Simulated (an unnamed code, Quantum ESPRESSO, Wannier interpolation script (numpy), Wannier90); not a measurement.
## 1T MoSe2 monolayer: spin Hall conductivity from Wannier functions

How well does 1T MoSe2 monolayer turn a charge current into a spin current?

Calculated with the unnamed code; PBE, plane waves, spinors with spin–orbit coupling; Wannier interpolation.

### 1. The starting structure

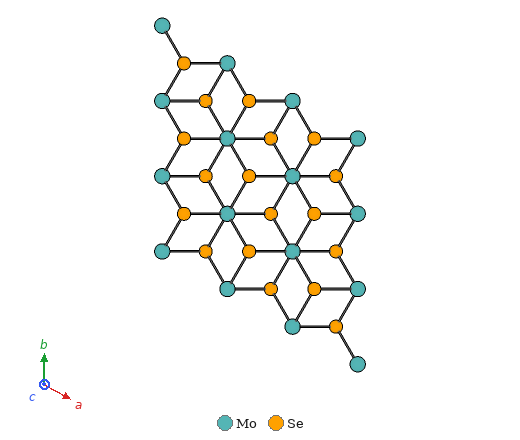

Start, viewed from above; molybdenum teal, selenium orange. 3×3×1 cells are drawn. Some periodic images of atoms are drawn too.

The cell holds 3 atoms: 1 Mo and 2 Se. Its edges and angles: a = 3.759 Å, b = 3.759 Å, c = 16.160 Å, α = 90.0°, β = 90.0°, γ = 120.0°. own sheet built from covalent radii, 13 A of vacuum; start for a relaxation. Vacuum lies along c.

 

### 2. Coarse relaxation

The built sheet is only a guess, so atoms and in-plane cell are relaxed first, cheaply: no spin–orbit coupling and a coarse mesh. The height of the cell is held.

Input file input.yaml:

```yaml
crystal:
  lattice:
    - [3.75928, 0.0, 0.0]
    - [-1.87964, 3.255632, 0.0]
    - [0.0, 0.0, 16.16]
  atoms:
    - { symbol: Mo, position: [0.0, 0.0, 0.5] }
    - { symbol: Se, position: [0.33333333, 0.66666667, 0.59783434] }
    - { symbol: Se, position: [0.66666667, 0.33333333, 0.40216566] }
kpoints:
  mp_grid: { grid: [5, 5, 1] }
scf:
  occupations: { method: fermi_dirac, width: 0.05 }
  max_iter: 100
hamiltonian:
  xc: pbe
relax:
  adjacent_minimum: "off"
  f_tol: 0.05
  max_steps: 40
  cell: { fix: [c, alpha, beta] }
```

Launch:

```console
> dft run input.yaml --threads 4 --pin off --max-ram 10240MiB --backend cpu --events-out ev --progress --plain --runs-dir out
```

Numbers of over 12 decimals in the logs are rounded to 6 here.

The program printed:

```text
Engine: dft, x86_64-unknown-linux-gnu
Pseudopotentials: kind: paw
Pseudopotential: Mo, paw, valence charge 14, recommended cutoff 420 eV (normal), Mo.paw
Pseudopotential: Se, paw, valence charge 16, recommended cutoff 420 eV (normal), Se.paw
Functional definition: PBE
  parameter kappa = 0.804
  parameter beta = 0.066725
  exchange = pbe_x(kappa = kappa, mu = beta*pi^2/3)
[...]
F+E_penalty+E_count = -15895.51957661 eV   max|allowed force component| = 1.303e-2 eV/Å   (the final SCF, on the basis selected at the relaxed cell)
  cell:  # Å, volume = 152.0261 Å³
    - [3.295893, 0, 0]
    - [-1.647946, 2.854327, 0]
    - [0, 0, 16.16]
  atoms:
    - { symbol: Mo, position: [0, 0, 0.5] }
    - { symbol: Se, position: [0.333333, 0.666667, 0.605737] }
    - { symbol: Se, position: [0.666667, 0.333333, 0.394263] }
[key lines of the parts left out:]
SCF converged after 7 iterations
Free energy (F): -15895.519577 eV
Fermi energy:    2.200542 eV
P = ⅓ Tr σ = 0.0296 GPa (0.296 kbar)
```

It took 16 s on 4 threads of Intel Xeon at 2.70GHz, shared host; peak memory 0.51 GiB.

The steps of the relaxation:

| step | energy less that of the first step (eV) | largest force component (eV/Å) | pressure (GPa) | volume (Å³) |
| --- | --- | --- | --- | --- |
| 1 | 0.0000 | 1.0345 | -4.56 | 197.78 |
| 2 | -0.3402 | 1.5236 | 1.31 | 178.98 |
| 3 | -0.7433 | 0.1681 | -0.97 | 164.93 |
| 4 | -0.8201 | 0.2339 | 0.12 | 147.79 |
| 5 | -0.8355 | 0.0325 | -0.22 | 153.14 |
| 6 | -0.8364 | 0.0123 | 0.03 | 152.03 |
| 7* | -0.8349 | 0.0130 | 0.03 | 152.03 |

Relaxation steps marked * repeat the geometry before them on a plane-wave basis chosen anew for their cell, so energy and pressure can jump there.

The run keeps the 12 symmetry operations that it works with, so distortions that break them were not tested.

```
cell as run  before  after   change
      a (Å)   3.759  3.296  -12.3 %
      b (Å)   3.759  3.296  -12.3 %
```

The atoms that moved most (Å, along periodic axes as changes of fractional coordinates times the final cell, across vacuum about the mean position):

```csv
atom,dx,dy,dz,length
Se2,0.000,0.000,0.128,0.128
Se3,0.000,0.000,-0.128,0.128
```

Final coordinates:

```xyz
3
Lattice="3.2959 0.0000 0.0000 -1.6479 2.8543 0.0000 0.0000 0.0000 16.1600" Properties=species:S:1:pos:R:3
Mo    0.0000    0.0000    8.0800
Se    0.0000    1.9029    9.7887
Se    1.6479    0.9514    6.3713
```

### 3. Relaxation

A finer mesh and a tighter force limit carry the relaxation on; a new start also renews the basis for the changed cell.

Input file input.yaml:

```yaml
crystal:
  lattice:
    - [3.2958927059, 0.0, 0.0]
    - [-1.647946353, 2.8543268115, 0.0]
    - [0.0, 0.0, 16.16]
  atoms:
    - { symbol: Mo, position: [0.0, 0.0, 0.5] }
    - { symbol: Se, position: [0.3333333333, 0.6666666667, 0.6057366859] }
    - { symbol: Se, position: [0.6666666667, 0.3333333333, 0.3942633141] }
kpoints:
  mp_grid: { grid: [8, 8, 1] }
scf:
  occupations: { method: fermi_dirac, width: 0.05 }
  max_iter: 100
hamiltonian:
  xc: pbe
relax:
  adjacent_minimum: "off"
  f_tol: 0.01
  max_steps: 60
  cell: { fix: [c, alpha, beta] }
```

The program printed:

```text
[...]
Crystal: 3 atoms, lattice volume = 152.026 Å³
Basis set: ecut = 420 eV, 3007 PW (Γ), exchange–correlation on 48×48×240 points (8 copies of the dense FFT grid, shifted against one another)
Bands: 28, of which v1, the nominal top of the filled ones, is band 23 counted from 1 (22 counted from 0)
Symmetry: 12 space group operations
[...]
k-points: 10 of 64
[...]
-0.000000       0.000000      -0.001822
  P = ⅓ Tr σ = -0.0038 GPa (-0.038 kbar)
--- Relaxed structure (3 steps of the walk, 3 accepted, 1 SCFs on fresh bases) ---
[...]
cell:  # Å, volume = 151.0706 Å³
    - [3.285519, 2.877676958298933e-11, 0]
    - [-1.642760, 2.845343, 0]
    - [0, 0, 16.16]
  atoms:
    - { symbol: Mo, position: [0, 0, 0.500000] }
    - { symbol: Se, position: [0.333333, 0.666667, 0.606487] }
    - { symbol: Se, position: [0.666667, 0.333333, 0.393513] }
[key lines of the parts left out:]
SCF converged after 5 iterations
Free energy (F): -15895.507321 eV
Fermi energy:    2.413682 eV
```

Elapsed: 5.6 s, on 4 threads; peak memory 0.5 GiB; 13 s of CPU time.

Relaxation path:

```
step  energy less that of the first step (eV)  largest force component (eV/Å)  pressure (GPa)  volume (Å³)
   1                                   0.0000                          0.0899            0.10       152.03
   2                                  -0.0006                          0.0830           -0.17       150.81
   3                                  -0.0012                          0.0006            0.00       151.07
  4*                                  -0.0011                          0.0005            0.00       151.07
```

Relaxation steps marked * repeat the geometry before them on a plane-wave basis chosen anew for their cell, so energy and pressure can jump there.

The run keeps the 12 symmetry operations that it works with, so distortions that break them were not tested.

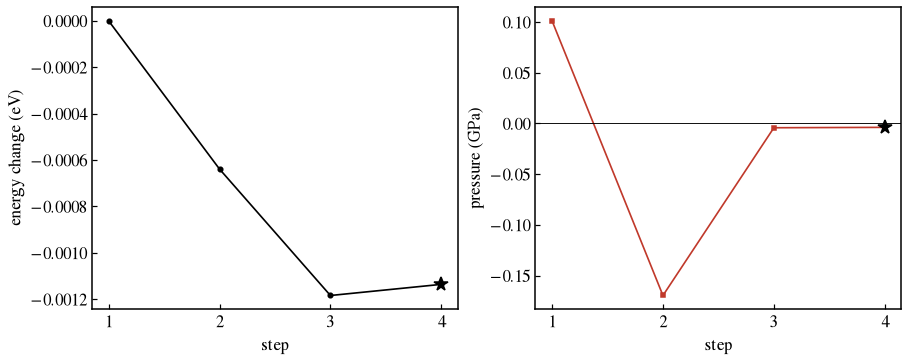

Energy and pressure along the relaxation. Stars mark steps on a basis chosen anew.

| cell as run | before | after | change |
| --- | --- | --- | --- |
| a (Å) | 3.296 | 3.286 | -0.3 % |
| b (Å) | 3.296 | 3.286 | -0.3 % |

The atoms that moved most (Å, along periodic axes as changes of fractional coordinates times the final cell, across vacuum about the mean position):

```
atom     dx     dy      dz  length
 Se2  0.000  0.000   0.012   0.012
 Se3  0.000  0.000  -0.012   0.012
```

Final coordinates:

```xyz
3
Lattice="3.2855 0.0000 0.0000 -1.6428 2.8453 0.0000 0.0000 0.0000 16.1600" Properties=species:S:1:pos:R:3
Mo    0.0000    0.0000    8.0800
Se    0.0000    1.8969    9.8008
Se    1.6428    0.9484    6.3592
```

### 4. SCF on spinors

Without spin–orbit coupling the spin Hall conductivity of a non-magnetic crystal vanishes, so the run uses two-component states. It also sets the energy scale for the windows of the Wannier step. A path through the zone is solved too, as a test for the model.

Input file input.yaml:

```yaml
crystal:
  lattice:
    - [3.2855191905, 0.0, 0.0]
    - [-1.6427595953, 2.8453430836, 0.0]
    - [0.0, 0.0, 16.16]
  atoms:
    - { symbol: Mo, position: [0.0, 0.0, 0.5] }
    - { symbol: Se, position: [0.3333333333, 0.6666666667, 0.6064865599] }
    - { symbol: Se, position: [0.6666666667, 0.3333333333, 0.3935134401] }
kpoints:
  mp_grid: { grid: [7, 7, 1] }
  band_path:
    path:
      - [0.0, 0.0, 0.0]
      - [0.5, 0.0, 0.0]
      - [0.3333333333, 0.3333333333, 0.0]
      - [0.0, 0.0, 0.0]
    npoints: 15
scf:
  occupations: { method: fermi_dirac, width: 0.05 }
  n_extra_bands: 12
  max_iter: 120
hamiltonian:
  xc: pbe
magnetization:
  noncollinear: true
  spin_orbit: true
output:
  write_bands: true
  eigenvalues: true
checkpoint:
  write: ck
basis:
  ecutrho_ratio: 4
```

The program printed:

```text
[...]
non-collinear run that drives no moment, with spin-orbit: no starting moment large enough to seed its density (crystal.atoms[].spin), no starting occupations that ask for one, no magnetisation constraint and no magnetic field, so the semilocal B_xc is pinned to zero
Crystal: 3 atoms, lattice volume = 151.071 Å³
Basis set: ecut = 420 eV, 3007 PW (Γ)
Bands: 58, of which v1, the nominal top of the filled ones, is band 46 counted from 1 (45 counted from 0)
Symmetry: 12 space group operations + 12 with time reversal
[...]
k-points: 8 of 49
Projection manifold: j_resolved (fully-relativistic pseudo-atomic orbitals)
[...]
SCF iter   1: F=—  HF=-15898.062843 eV  |F-HF|=—  |Δ(HF+E_count)|=         —  Δρ=4.65e-2  dr2=5.38e0  dr2_m=0.00e0 (ungated)  ethr=3.10e-3  |M|=0.00e0 ∫|m|=0.00e0 μB  |m|>n=0.0e0 m-floor=0.0e0 τ_xc=0.0e0  β_m=1.00  ⟨swp⟩=10.5  Hψ=1228  notcnv=0  defer=8
[...]
spin=Noncollinear: LDOS preconditioning applied to the charge; magnetization (m_x, m_y, m_z) channels mix plain (no charge-response kernel on spin).
SCF iter   2: F=—  HF=-15897.195986 eV  |F-HF|=—  |Δ(HF+E_count)|=   8.67e-1  Δρ=2.49e-2  dr2=8.30e-1  dr2_m=0.00e0 (ungated)  ethr=3.10e-3  |M|=0.00e0 ∫|m|=0.00e0 μB  |m|>n=0.0e0 m-floor=0.0e0 τ_xc=0.0e0  β_m=0.85  ⟨swp⟩=3.0  Hψ=511  notcnv=0  defer=34
[...]
SCF iter   8: F=-15897.006931 eV  HF=-15897.006931 eV  |F-HF|=5.95e-9  |Δ(HF+E_count)|=   1.42e-7  Δρ=2.11e-6  dr2=1.09e-8  dr2_m=0.00e0 (ungated)  ethr=2.17e-10  |M|=0.00e0 ∫|m|=0.00e0 μB  |m|>n=0.0e0 m-floor=0.0e0 τ_xc=0.0e0  ⟨swp⟩=12.8  Hψ=937  notcnv=0
SCF 1 converged in 8 iterations: F = -15897.006931 eV  dr2 = 1.09e-8
[...]
NSCF: frozen V_eff on 46 k-points
SCF converged after 8 iterations
Magnetization: |M| = 0.0000 μB,  M = (+0.0000, +0.0000, +0.0000) μB
Absolute magnetization: 0.0000 μB (∫|m|)
  site 0: m = (+0.0000, +0.0000, +0.0000) μB, |m| = 0.0000 μB  (R = 1.06 Å)
  site 1: m = (+0.0000, +0.0000, +0.0000) μB, |m| = 0.0000 μB  (R = 1.06 Å)
  site 2: m = (+0.0000, +0.0000, +0.0000) μB, |m| = 0.0000 μB  (R = 1.06 Å)
Free energy (F): -15897.006931 eV
[...]
Internal energy: -15896.988681 eV  (E = F + TS)
E sigma→0 (E₀):  -15896.997806 eV
Entropy (-TS):   -0.018250 eV (-6.083 meV/atom)
Fermi energy:    2.520072 eV
[...]
--- Band table (eV; the first three rows and the last of 8) ---
  k-point 0: bands = [... 42 lower, 1.6581, 1.6581, 1.6615, 1.6615, 2.7362, 2.7362, 3.0965, 3.0965, ... 8 higher]
  k-point 1: bands = [... 42 lower, 1.1425, 1.1425, 1.2751, 1.2751, 2.7083, 2.7083, 3.2839, 3.2839, ... 8 higher]
  k-point 2: bands = [... 42 lower, 0.7606, 0.7606, 0.9978, 0.9978, 2.9202, 2.9202, 3.3422, 3.3422, ... 8 higher]
  k-point 7: bands = [... 42 lower, -0.9285, -0.9285, 2.4638, 2.4638, 2.6541, 2.6541, 3.6243, 3.6243, ... 8 higher]
```

It took 21 s on 4 threads; peak memory 0.97 GiB; 77 s of CPU time.

The column dr2 measures how far the density is from self-consistency, as an energy; F and HF (Harris–Foulkes) agree once it is small.

This step gave:

* Fermi energy: 2.520 eV

The run, held to time reversal, converged; its Fermi energy lies at 2.52 eV on this program's zero.

### 5. Topological invariants

The run restarts from the converged density, follows the filled states over planes of the zone, and reads parities where the symmetry of the state allows it.

input.yaml, the sections that differ from step 4:

```yaml
kpoints:
  mp_grid: { grid: [7, 7, 1] }
checkpoint:
  read: ck
output:
  topological_invariants: true
# crystal, scf, hamiltonian, magnetization, basis: as in step 4
```

The program printed:

```text
[...]
Crystal: 3 atoms, lattice volume = 151.071 Å³
Basis set: ecut = 420 eV, 3007 PW (Γ)
Bands: 58, of which v1, the nominal top of the filled ones, is band 46 counted from 1 (45 counted from 0)
Symmetry: 12 space group operations + 12 with time reversal
[...]
k-points: 8 of 49
[...]
--- Topological invariants of the lowest 46 bands, as many as the electrons (of this functional, at the state reached) ---
  two sampled axes: the sheet's index is ν = 0
  bands 46 and 47 are separated throughout the plane, as estimated from the states at the SCF's k-points
  smallest direct gap kept (no minimum is searched for): 0.1041 eV, known to 6.9e-4 eV, at k = (0.2500, 0.2500, 0.0000) in reciprocal vectors
  plane       ν
  k3 = 0      0
[key lines of the parts left out:]
Converged-ψ floor refinement (derivative, response, wavefunction or occupation consumer): ⟨swp⟩=6.6  Hψ=1932  notcnv=0
SCF converged after 2 iterations
Magnetization: |M| = 0.0000 μB,  M = (+0.0000, +0.0000, +0.0000) μB
Free energy (F): -15897.006931 eV
Fermi energy:    2.520018 eV
```

Elapsed: 33 s, on 4 threads; peak memory 1.3 GiB; 1.9 min of CPU time.

Planes of the zone:

```csv
normal,place,result
b3,centre,ν = 0
```

Odd-parity filled bands at the time-reversal-invariant points:

```
              k  odd bands
(0.0, 0.0, 0.0)         20
(0.0, 0.5, 0.0)         24
(0.5, 0.0, 0.0)         24
(0.5, 0.5, 0.0)         24
```

The Z₂ index is 0: no edge states are protected by time reversal. But these bands overlap the next ones in energy by 0.25 eV, so the system conducts: the index belongs to the lowest 46 bands, and no quantised response follows.

### 6. Overlaps and projections

Hall sums need up to millions of k-points, far too many to solve directly. Wannier functions carry the Hamiltonian from a coarse mesh to any point. States in the frozen window are kept exactly on the mesh, and the wide outer window gives the s and p orbitals states to project on.

Trial orbitals: Mo 5s, Mo 4d, Se 4s and Se 4p (28 spinor functions). The windows are counted from the Fermi energy of the run before: outer to 11.3 eV above it, frozen to 3.0 eV.

Edit input.yaml of step 5 so:

```diff
@@ -25,2 +25,18 @@
 output:
-  topological_invariants: true
+  wannier:
+    kmesh: [5, 5, 1]
+    projections:
+      - { species: Mo, l: s, shell: 5 }
+      - { species: Mo, l: d, shell: 4 }
+      - { species: Se, l: s, shell: 4 }
+      - { species: Se, l: p, shell: 4 }
+    seedname: w
+    disentanglement:
+      window: [-12.65, 13.81]
+      frozen_window: [-12.65, 5.52]
+      conv_tol: 1.0e-07
+      mix: 1.0
+    minimise: true
+    conv_tol: 1.0e-05
+    max_iter: 1500
+    write_tb: true
```

The program printed:

```text
[...]
Crystal: 3 atoms, lattice volume = 151.071 Å³
Basis set: ecut = 420 eV, 3007 PW (Γ)
Bands: 58, of which v1, the nominal top of the filled ones, is band 46 counted from 1 (45 counted from 0)
Symmetry: 12 space group operations + 12 with time reversal
[...]
k-points: 8 of 49
Projection manifold: j_resolved (fully-relativistic pseudo-atomic orbitals)
[...]
SCF iter   2: F=-15897.006931 eV  HF=-15897.006931 eV  |F-HF|=9.21e-9  |Δ(HF+E_count)|=   8.12e-8  Δρ=1.86e-6  dr2=7.68e-9  dr2_m=0.00e0 (ungated)  ethr=1.38e-11  |M|=0.00e0 ∫|m|=0.00e0 μB  |m|>n=0.0e0 m-floor=0.0e0 τ_xc=0.0e0  ⟨swp⟩=10.5  Hψ=982  notcnv=0
SCF 1 converged in 2 iterations: F = -15897.006931 eV  dr2 = 7.68e-9
[...]
WARN: eigensolver did not converge (k=0): 3 band(s) unlocked after 20 sweeps at ethr=1.92e-12 eV (storage-precision floor; scheduled 1.00e-12 eV) (lowest unlocked band 55, counted from 0; max residual 2.68e-5 eV among the unlocked bands, 2.68e-5 eV over every band; other slots of this pass that fall short are told together in one closing line; warning suppressed until the next SCF loop or pass starts)
WARN: eigensolver did not converge in 5 slots of this pass, the one above among them; of largest residual over every band (k=4): 4 band(s) unlocked (lowest unlocked band 54, counted from 0; max residual 9.26e-3 eV among the unlocked bands, 9.26e-3 eV over every band); of lowest unlocked band (k=2): band 54
the Wannier pass solved 7 of the 25 points of its mesh, and has the states at the others by symmetry: states obtained by the crystal's operations at points that were solved too leave a residual of 1.05e-10 eV (read by the count's bands and the next), within 1.11e-5 eV
[...]
SCF converged after 2 iterations
Magnetization: |M| = 0.0000 μB,  M = (+0.0000, +0.0000, +0.0000) μB
Absolute magnetization: 0.0000 μB (∫|m|)
  site 0: m = (+0.0000, +0.0000, +0.0000) μB, |m| = 0.0000 μB  (R = 1.06 Å)
  site 1: m = (+0.0000, +0.0000, +0.0000) μB, |m| = 0.0000 μB  (R = 1.06 Å)
  site 2: m = (+0.0000, +0.0000, +0.0000) μB, |m| = 0.0000 μB  (R = 1.06 Å)
Free energy (F): -15897.006931 eV
[...]
Internal energy: -15896.988680 eV  (E = F + TS)
E sigma→0 (E₀):  -15896.997805 eV
Entropy (-TS):   -0.018250 eV (-6.083 meV/atom)
Fermi energy:    2.520018 eV
[...]
--- Band table (eV; the first three rows and the last of 8) ---
  k-point 0: bands = [... 42 lower, 1.6581, 1.6581, 1.6614, 1.6614, 2.7361, 2.7361, 3.0964, 3.0964, ... 8 higher]
  k-point 1: bands = [... 42 lower, 1.1424, 1.1424, 1.2751, 1.2751, 2.7082, 2.7082, 3.2839, 3.2839, ... 8 higher]
  k-point 2: bands = [... 42 lower, 0.7606, 0.7606, 0.9978, 0.9978, 2.9202, 2.9202, 3.3422, 3.3422, ... 8 higher]
  k-point 7: bands = [... 42 lower, -0.9286, -0.9286, 2.4637, 2.4637, 2.6541, 2.6541, 3.6243, 3.6243, ... 8 higher]
Wannier search: line search 1 of at most 1500: gauge-dependent spread (as the search counts it) 16.2130448 Å², largest recent change 4.6e0 Å² and fall left 1.8e0 Å² against conv_tol 1.0e-5 Å², 0 stops escaped
WARN: <dir> 292 periodic images of 276 elements of H(R) lie 4.88e-4 to 1.95e-3 Å beyond their element's nearest image, near the 9.77e-4 Å window within which an element is shared among its images; whether they share it moves the interpolated H(k) by 7.2e-2 eV (Frobenius norm, root mean square over the Brillouin zone); at the model's own mesh points H(k) does not change
```

Elapsed: 21 s, on 4 threads; peak memory 0.89 GiB; 69 s of CPU time.

Numbers from this step:

* gauge-invariant spread: 35.24 Å²
* total spread: 43.66 Å²
* line searches of the spread: 50
* subspace iterations: 72
* mean miss of frozen states between mesh points: 0.008814 eV

The run warns that some states missed the solver's threshold; the test on the path below shows whether that reached the model.

(Part 1 of 2 ends here.)

[Logs and program files are shortened in this print: banners, set-up blocks, solver, clock and traceback lines can be left out without a mark of their own.]

[Logs are printed without paths, hosts, clocks, repeated set-up lines and the standing remarks that a program may print on its own settings, such as how far it seeks lower states.]

[Hosts, paths, dates, database ids (printed as entryN), source tags and the programs' standing remarks are cut or masked in the printed files.]

[Where a cell is said to come from a database of computed structures, the database is the Materials Project.]

[Lattice constants of own cells that a recipe calls measured were typed without a cited source.]

[This study's Quantum ESPRESSO runs used version 7.5.]
